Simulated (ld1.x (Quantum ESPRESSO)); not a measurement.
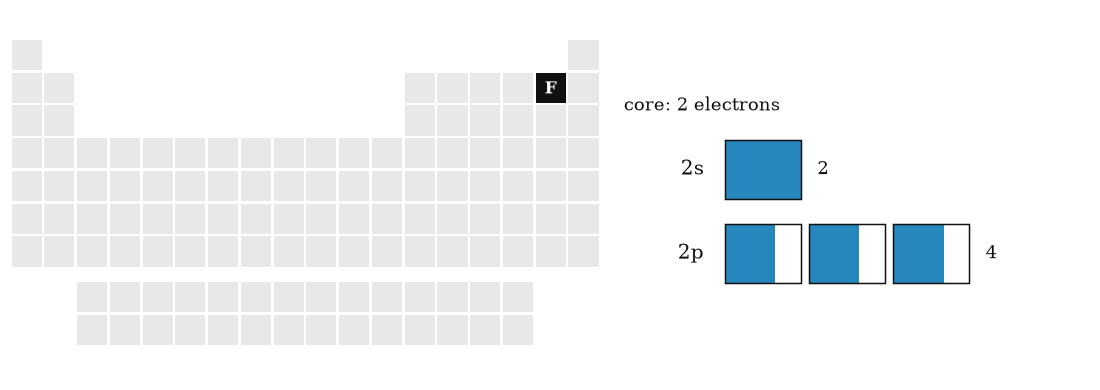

**Figure 1.** Left, the place of fluorine in the periodic table; right, the valence shells of the reference configuration: a box for each of the 2l + 1 orbitals, shaded by the share of the shell that is filled, with the electron count at the right.

## Pseudopotential generation for F (part 1 of 2)

- system: fluorine (F, Z = 9), core [He], reference valence 2s2 2p4 (an ion of charge +1), valence charge 7.
- method: PAW potential, Wu–Cohen, scalar-relativistic, made with ld1.x (Quantum ESPRESSO) 7.5

**Key numbers**

- outcome: generated, with a ghost state
- cutoffs needed: 120 Ry and 200 Ry (the cutoffs, on a coarse ladder, from which the occupation-weighted sum of valence levels, in a spherical-Bessel basis at the reference potential, stays within 10 and 1 mRy of its value at 400 Ry); ghost states and empty shells don't enter this sum
- ghost test: ghost state below the valence levels: s at -229.3 eV (spherical-Bessel basis up to 400 Ry, 20 bohr box)
- largest excitation error: -21 meV (all-electron minus pseudo) for 2s2 2p1, out of 7 test configurations
- lowest eigenvalue of the overlap operator S in a Bessel basis (separate test): 0.63 (s channel)
- density cutoff estimated by the generator: 1198 Ry
- range over which the phases arctan(r u′/u) at the test radius agree within 0.05 rad (a looser test near the poles than one of phase shifts): s: over the whole range computed; p: over the whole range computed
- hardware: 1 CPU thread, shared host
- wall time: 0.82 s

**Remarks**

The potential has a bound ghost state, so it can't be used as it stands.

**The input**
```
 &input
   title='F', zed=9., rel=1, dft='WC', iswitch=3,
   config='[He] 2s2 2p4',
   nld=2, rlderiv=1.00, eminld=-5.0, emaxld=5.0, deld=0.02
 /
 &inputp
   pseudotype=3, lpaw=.true., tm=.true., lloc=-2, rcloc=0.75,
   nlcc=.true., rcore=0.30,
   which_augfun='PSQ', rmatch_augfun=0.45,
   file_pseudopw='F.UPF', file_wfcaegen='ae.wfc', file_wfcncgen='nc.wfc', file_beta='beta', file_chi='chi', file_wfcusgen='us.wfc'
 /
4
2S  1  0   2.00   0.00  0.45  0.60  0.0
2S  1  0   0.00   0.65  0.45  0.60  0.0
2P  2  1   4.00   0.00  0.70  0.90  0.0
2P  2  1   0.00  -1.50  0.70  0.90  0.0
 &test
   configts(1)='2s2 2p4'
 /
```

**Input of the test run**
```
 &input
   title='F', zed=9., rel=1, dft='WC', iswitch=2,
   config='[He] 2s2 2p4'
 /
 &test
   file_pseudo='F.UPF', nconf=8,
   configts(1)='2s2 2p4',
   configts(2)='2s2 2p5',
   configts(3)='2s2 2p3',
   configts(4)='2s2 2p2',
   configts(5)='2s2 2p1',
   configts(6)='2s1 2p5',
   configts(7)='2s2 2p4.5',
   configts(8)='2s2 2p5.3'
 /
```

Command:
```bash
ld1.x < F.in > F.out
```

**Output**
```
     Program LD1 v.7.5
     --------------------------- All-electron run ----------------------------

     F
     scalar relativistic calculation

     atomic number is  9.00
     dft =WC   lsd =0 sic =0 latt =0  beta=0.20 tr2=1.0E-14
     Exchange-correlation= WC
                           (   1   4  11   4   0   0   0)
     mesh =1105 r(mesh) =  99.76081 a.u. xmin = -7.00 dx = 0.01250
     1 Ry =  13.60569312 eV, c = 137.03599908

     n l     nl                  e(Ry)          e(Ha)          e(eV)
     1 0     1S 1( 2.00)       -50.2120       -25.1060      -683.1690
     2 0     2S 1( 2.00)        -3.4720        -1.7360       -47.2387
     2 1     2P 1( 4.00)        -2.0799        -1.0399       -28.2978

     final scf error:  5.0E-15 reached in  18 iterations

     Etot =    -197.780203 Ry,     -98.890101 Ha,   -2690.936745 eV

     Ekin =     197.672675 Ry,      98.836337 Ha,    2689.473750 eV
     Encl =    -464.081408 Ry,    -232.040704 Ha,   -6314.149219 eV
     Eh   =      87.752397 Ry,      43.876199 Ha,    1193.932190 eV
     Exc  =     -19.123867 Ry,      -9.561934 Ha,    -260.193467 eV

     normalization and overlap integrals

     s(1S/1S) =  1.000000  <r> =   0.1765  <r2> =    0.0421  r(max) =   0.1139
     s(2S/2S) =  1.000000  <r> =   0.9627  <r2> =    1.1165  r(max) =   0.7522
     s(2P/2P) =  1.000000  <r> =   0.9815  <r2> =    1.2390  r(max) =   0.6806

     ------------------------ End of All-electron run ------------------------

     --------------------- Generating PAW atomic setup --------------------

      Generating local potential from pseudized AE potential:
      Matching radius rcloc =   0.7500
      Enforcing V''(0)=0 (lloc=-2)

      Local pseudo, rcloc= 0.743 Estimated cut-off energy=    54.28 Ry

      Computing core charge for nlcc:

       r > 0.30 : true rho core
       r < 0.30 : rho core = a sin(br)/r    a=  15.78  b=   8.49

      Integrated core pseudo-charge :   0.82
      Wfc-us  2S rcutus= 0.593  Estimated cut-off energy=   118.96 Ry
      Wfc-us  2S rcutus= 0.593  Estimated cut-off energy=   124.60 Ry
      Wfc-us  2P rcutus= 0.907  Estimated cut-off energy=    93.21 Ry
      Wfc-us  2P rcutus= 0.907  Estimated cut-off energy=    95.02 Ry

     Required augmentation: PSQ   radius:    0.450000

     Q pseudized with Bessel functions
     Expected ecutrho=    1198.1151 due to l1=  1   l2=  1

     Estimated PAW energy =  -57.357788 Ryd

     The PAW screened D coefficients
     1.21235     1.53569     0.00000     0.00000
     1.53569     1.93291     0.00000     0.00000
     0.00000     0.00000    -1.54171    -1.08115
     0.00000     0.00000    -1.08115    -0.75735

     The PAW descreened D coefficients (US)
     1.32921     1.63064     0.00000     0.00000
     1.63064     1.99160     0.00000     0.00000
     0.00000     0.00000    -0.47704    -0.31215
     0.00000     0.00000    -0.31215    -0.20216

     ------------------- End of pseudopotential generation -------------------

     --------------------------- All-electron run ----------------------------

     F
     scalar relativistic calculation

     atomic number is  9.00
     dft = SLA  PW   WCX  PBC   lsd =0 sic =0 latt =0  beta=0.20 tr2=1.0E-14
     Exchange-correlation=  SLA  PW   WCX  PBC
                           (   1   4  11   4   0   0   0)
     mesh =1105 r(mesh) =  99.76081 a.u. xmin = -7.00 dx = 0.01250
     1 Ry =  13.60569312 eV, c = 137.03599908

     n l     nl                  e(Ry)          e(Ha)          e(eV)
     1 0     1S 1( 2.00)       -50.2120       -25.1060      -683.1690
     2 0     2S 1( 2.00)        -3.4720        -1.7360       -47.2387
     2 1     2P 1( 4.00)        -2.0799        -1.0399       -28.2978

     final scf error:  5.0E-15 reached in  18 iterations

     Etot =    -197.780203 Ry,     -98.890101 Ha,   -2690.936745 eV

     Ekin =     197.672675 Ry,      98.836337 Ha,    2689.473750 eV
     Encl =    -464.081408 Ry,    -232.040704 Ha,   -6314.149219 eV
     Eh   =      87.752397 Ry,      43.876199 Ha,    1193.932190 eV
     Exc  =     -19.123867 Ry,      -9.561934 Ha,    -260.193467 eV

     normalization and overlap integrals

     s(1S/1S) =  1.000000  <r> =   0.1765  <r2> =    0.0421  r(max) =   0.1139
     s(2S/2S) =  1.000000  <r> =   0.9627  <r2> =    1.1165  r(max) =   0.7522
     s(2P/2P) =  1.000000  <r> =   0.9815  <r2> =    1.2390  r(max) =   0.6806

     ------------------------ End of All-electron run ------------------------

     Computing logarithmic derivative in   0.99655
     Computing logarithmic derivative in   0.99655
     Computing the partial wave expansion
     R is outside the sphere for l=    0 j= 0.00
     R is outside the sphere for l=    0 j= 0.00
     R is outside the sphere for l=    1 j= 0.00
     R is outside the sphere for l=    1 j= 0.00

     ---------------------- Testing the pseudopotential ----------------------

     F
     scalar relativistic calculation

     atomic number is  9.00   valence charge is  7.00
     dft = SLA  PW   WCX  PBC   lsd =0 sic =0 latt =0  beta=0.20 tr2=1.0E-14
     mesh =1105 r(mesh) =  99.76081 xmin = -7.00 dx = 0.01250

     n l     nl             e AE (Ry)        e PS (Ry)    De AE-PS (Ry)
     1 0     2S   1( 2.00)       -3.47198       -3.47206        0.00008
     2 1     2P   1( 4.00)       -2.07985       -2.07988        0.00003

     eps = 2.2E-16  iter =  4

     Etot =    -197.780203 Ry,     -98.890101 Ha,   -2690.936745 eV
     Etotps =   -57.358017 Ry,     -28.679008 Ha,    -780.395575 eV

     Ekin =      49.080734 Ry,      24.540367 Ha,     667.777403 eV
     Encl =    -121.244544 Ry,     -60.622272 Ha,   -1649.616060 eV
     Ehrt =      33.929648 Ry,      16.964824 Ha,     461.636382 eV
     Ecxc =     -19.123855 Ry,      -9.561927 Ha,    -260.193300 eV
     (Ecc =      -2.191318 Ry,      -1.095659 Ha,     -29.814399 eV)

     ---------------------- End of pseudopotential test ----------------------
```

**Output of the test run (extracts)**
```
     ---------------------- Testing the pseudopotential ----------------------

     F
     scalar relativistic calculation

     atomic number is  9.00   valence charge is  7.00
     dft =SLA  PW   WCX  PBC   lsd =0 sic =0 latt =0  beta=0.20 tr2=1.0E-14
     mesh =1105 r(mesh) =  99.76081 xmin = -7.00 dx = 0.01250

     n l     nl             e AE (Ry)        e PS (Ry)    De AE-PS (Ry)
     1 0     2S   1( 2.00)       -3.47198       -3.47206        0.00008
     2 1     2P   1( 4.00)       -2.07985       -2.07988        0.00003

     eps = 2.2E-16  iter =  4

     Etot =    -197.780203 Ry,     -98.890101 Ha,   -2690.936745 eV
     Etotps =   -57.358017 Ry,     -28.679008 Ha,    -780.395575 eV

     Ekin =      49.080734 Ry,      24.540367 Ha,     667.777403 eV
     Encl =    -121.244544 Ry,     -60.622272 Ha,   -1649.616060 eV
     Ehrt =      33.929648 Ry,      16.964824 Ha,     461.636382 eV
     Ecxc =     -19.123855 Ry,      -9.561927 Ha,    -260.193300 eV
     (Ecc =      -2.191318 Ry,      -1.095659 Ha,     -29.814399 eV)

     ---------------------- End of pseudopotential test ----------------------

     ---------------------- Testing the pseudopotential ----------------------

     F
     scalar relativistic calculation

     atomic number is  9.00   valence charge is  7.00
     dft =SLA  PW   WCX  PBC   lsd =0 sic =0 latt =0  beta=0.20 tr2=1.0E-14
     mesh =1105 r(mesh) =  99.76081 xmin = -7.00 dx = 0.01250

     n l     nl             e AE (Ry)        e PS (Ry)    De AE-PS (Ry)
     1 0     2S   1( 2.00)       -2.18609       -2.18622        0.00012
     2 1     2P   1( 5.00)       -0.81494       -0.81502        0.00008

     eps = 2.5E-16  iter = 10

     Etot =    -199.204154 Ry,     -99.602077 Ha,   -2710.310590 eV
     Etotps =   -58.782114 Ry,     -29.391057 Ha,    -799.771408 eV
     dEtot_ae =      -1.423951 Ry
     dEtot_ps =      -1.424097 Ry,   Delta E=       0.000146 Ry

     Ekin =      50.471492 Ry,      25.235746 Ha,     686.699627 eV
     Encl =    -131.598811 Ry,     -65.799405 Ha,   -1790.493032 eV
     Ehrt =      42.482802 Ry,      21.241401 Ha,     578.007972 eV
     Ecxc =     -20.137598 Ry,     -10.068799 Ha,    -273.985974 eV
     (Ecc =      -2.191318 Ry,      -1.095659 Ha,     -29.814399 eV)

     ---------------------- End of pseudopotential test ----------------------

     ---------------------- Testing the pseudopotential ----------------------

     F
     scalar relativistic calculation

     atomic number is  9.00   valence charge is  7.00
     dft =SLA  PW   WCX  PBC   lsd =0 sic =0 latt =0  beta=0.20 tr2=1.0E-14
     mesh =1105 r(mesh) =  99.76081 xmin = -7.00 dx = 0.01250

     n l     nl             e AE (Ry)        e PS (Ry)    De AE-PS (Ry)
     1 0     2S   1( 2.00)       -4.98633       -4.98642        0.00009
     2 1     2P   1( 3.00)       -3.60138       -3.60143        0.00005

     eps = 1.9E-16  iter =  7

     Etot =    -194.959498 Ry,     -97.479749 Ha,   -2652.559096 eV
     Etotps =   -54.537161 Ry,     -27.268581 Ha,    -742.015878 eV
     dEtot_ae =       2.820705 Ry
     dEtot_ps =       2.820856 Ry,   Delta E=      -0.000151 Ry

     Ekin =      46.234696 Ry,      23.117348 Ha,     629.055086 eV
     Encl =    -108.117710 Ry,     -54.058855 Ha,   -1471.016379 eV
     Ehrt =      25.222212 Ry,      12.611106 Ha,     343.165670 eV
     Ecxc =     -17.876359 Ry,      -8.938180 Ha,    -243.220255 eV
     (Ecc =      -2.191318 Ry,      -1.095659 Ha,     -29.814399 eV)

     ---------------------- End of pseudopotential test ----------------------

     ---------------------- Testing the pseudopotential ----------------------

     F
     scalar relativistic calculation

     atomic number is  9.00   valence charge is  7.00
     dft =SLA  PW   WCX  PBC   lsd =0 sic =0 latt =0  beta=0.20 tr2=1.0E-14
     mesh =1105 r(mesh) =  99.76081 xmin = -7.00 dx = 0.01250

     n l     nl             e AE (Ry)        e PS (Ry)    De AE-PS (Ry)
     1 0     2S   1( 2.00)       -6.69264       -6.69306        0.00043
     2 1     2P   1( 2.00)       -5.34765       -5.34807        0.00041

     eps = 9.2E-17  iter =  9

     Etot =    -190.502883 Ry,     -95.251442 Ha,   -2591.923766 eV
     Etotps =   -50.080189 Ry,     -25.040095 Ha,    -681.375685 eV
     dEtot_ae =       7.277320 Ry
     dEtot_ps =       7.277828 Ry,   Delta E=      -0.000508 Ry

     Ekin =      41.671199 Ry,      20.835600 Ha,     566.965546 eV
     Encl =     -92.348876 Ry,     -46.174438 Ha,   -1256.470463 eV
     Ehrt =      17.050972 Ry,       8.525486 Ha,     231.990298 eV
     Ecxc =     -16.453485 Ry,      -8.226742 Ha,    -223.861065 eV
     (Ecc =      -2.191318 Ry,      -1.095659 Ha,     -29.814399 eV)

     ---------------------- End of pseudopotential test ----------------------

     ---------------------- Testing the pseudopotential ----------------------

     F
     scalar relativistic calculation

     atomic number is  9.00   valence charge is  7.00
     dft =SLA  PW   WCX  PBC   lsd =0 sic =0 latt =0  beta=0.20 tr2=1.0E-14
     mesh =1105 r(mesh) =  99.76081 xmin = -7.00 dx = 0.01250

     n l     nl             e AE (Ry)        e PS (Ry)    De AE-PS (Ry)
     1 0     2S   1( 2.00)       -8.56638       -8.56769        0.00131
     2 1     2P   1( 1.00)       -7.29523       -7.29651        0.00128

     eps = 6.7E-15  iter =  7

     Etot =    -184.197372 Ry,     -92.098686 Ha,   -2506.132917 eV
     Etotps =   -43.773670 Ry,     -21.886835 Ha,    -595.571117 eV
     dEtot_ae =      13.582831 Ry
     dEtot_ps =      13.584347 Ry,   Delta E=      -0.001516 Ry

     Ekin =      35.162519 Ry,      17.581260 Ha,     478.410449 eV
     Encl =     -74.000829 Ry,     -37.000414 Ha,   -1006.832568 eV
     Ehrt =       9.973737 Ry,       4.986869 Ha,     135.699609 eV
     Ecxc =     -14.909098 Ry,      -7.454549 Ha,    -202.848608 eV
     (Ecc =      -2.191318 Ry,      -1.095659 Ha,     -29.814399 eV)

     ---------------------- End of pseudopotential test ----------------------
```

(Continued in part 2.)
